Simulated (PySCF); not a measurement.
**C5H11PSi: excited-state calculation**

- system: C5H11PSi, SMILES C#CCP([SiH3])CC
- method: TDA HF/def2-SVPD, vertical, gas phase, core orbitals frozen in the response (PySCF 2.14.0)

The run did not end well. The geometry comes from this level: GFN2-xTB.

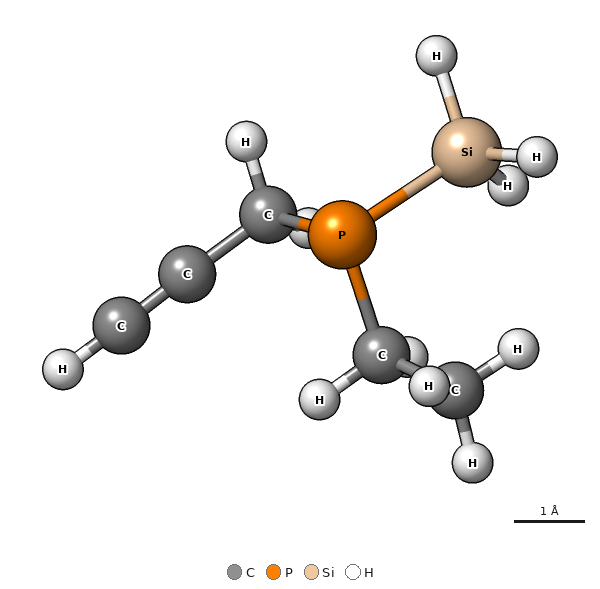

*The input geometry (ball-and-stick view, seen at a tilt).*

Bond lengths as drawn: C–C 1.20 to 1.52 Å, C–H 1.05 to 1.10 Å, C–P 1.87 to 1.88 Å, H–Si 1.46 to 1.47 Å and P–Si 2.24 Å.

## Input file
```
{"job": {"kind": "uv", "xc": "HF", "basis": "def2-SVPD", "nstates": 1, "ntriplets": 5, "tda": true, "scf": {"aux": "cc-pvdz-ri", "max_cycle": 62}, "max_iter": 2}, "charge": 0, "multiplicity": 1}
C     -1.625968     2.528996     1.904924
C     -0.611876     2.028366     1.511289
C      0.582372     1.388788     1.015852
P      0.295098    -0.455318     0.801246
Si     2.186351    -0.920678    -0.308493
C     -0.910051    -0.342897    -0.617938
C     -1.241003    -1.715647    -1.184940
H     -2.500255     2.985710     2.261173
H      0.877592     1.839866     0.062577
H      1.394727     1.513050     1.738406
H      2.205216    -2.353006    -0.597086
H      2.331054    -0.178017    -1.568049
H      3.308164    -0.571621     0.563342
H     -1.815177     0.126811    -0.219291
H     -0.510084     0.313115    -1.397827
H     -1.607726    -2.371635    -0.397501
H     -2.009287    -1.635533    -1.952301
H     -0.357906    -2.174033    -1.627040
```

The first line tells a small driver script what to run in PySCF; the rest is the geometry in Å.

Command:
```bash
OMP_NUM_THREADS=1 python <driver script> task.json out
```

## What the program printed
```
final grid: 138984 points
cycle   1  E = -824.9340335718  dE =  1.028e+00  |g| = 4.594e-01  |ddm| = 6.608e+00
cycle   2  E = -825.0151029045  dE = -8.107e-02  |g| = 1.746e-01  |ddm| = 1.454e+00
cycle   3  E = -825.0238811796  dE = -8.778e-03  |g| = 8.396e-02  |ddm| = 9.516e-01
cycle   4  E = -825.0261622045  dE = -2.281e-03  |g| = 2.301e-02  |ddm| = 2.659e-01
cycle   5  E = -825.0263197599  dE = -1.576e-04  |g| = 4.699e-03  |ddm| = 8.414e-02
cycle   6  E = -825.0263348725  dE = -1.511e-05  |g| = 1.236e-03  |ddm| = 2.381e-02
cycle   7  E = -825.0263362824  dE = -1.410e-06  |g| = 4.041e-04  |ddm| = 6.874e-03
cycle   8  E = -825.0263364093  dE = -1.269e-07  |g| = 1.332e-04  |ddm| = 2.046e-03
cycle   9  E = -825.0263364260  dE = -1.667e-08  |g| = 5.807e-05  |ddm| = 6.156e-04
cycle  10  E = -825.0263364302  dE = -4.223e-09  |g| = 2.956e-05  |ddm| = 2.270e-04
cycle  11  E = -825.0263364317  dE = -1.478e-09  |g| = 1.264e-05  |ddm| = 1.392e-04
cycle  12  E = -825.0263364320  dE = -2.760e-10  |g| = 4.399e-06  |ddm| = 5.800e-05
converged SCF energy = -825.0263364320

Static polarisability (au): isotropic 107.830, principal 85.893 103.736 133.861

Singlet excitations
state   eV       nm        f      main configurations
  1   6.4978    190.8   0.04780   H->L+2 0.36, H->L+5 0.20, H->L+7 0.14

Triplet excitations (Tamm-Dancoff, eV): 4.8040 5.0909 5.2587 5.7189 5.7320
```

## What the run reported

```tsv
quantity	value
outcome	not converged
total energy	−825.026336 hartree
HOMO	−9.22 eV
LUMO	2.49 eV
dipole moment	1.27 D
mean polarisability	107.83 a.u.
lowest singlet excitation	6.50 eV
hardware	1 CPU thread, shared host
wall time	23 s
peak memory	0.93 GiB
```

Some settings of this run were drawn to be unusual or wrong. The run did not converge. At least one of its steps failed, so the values that rest on that step are not results. Checks after the run noted: response equations did not converge.
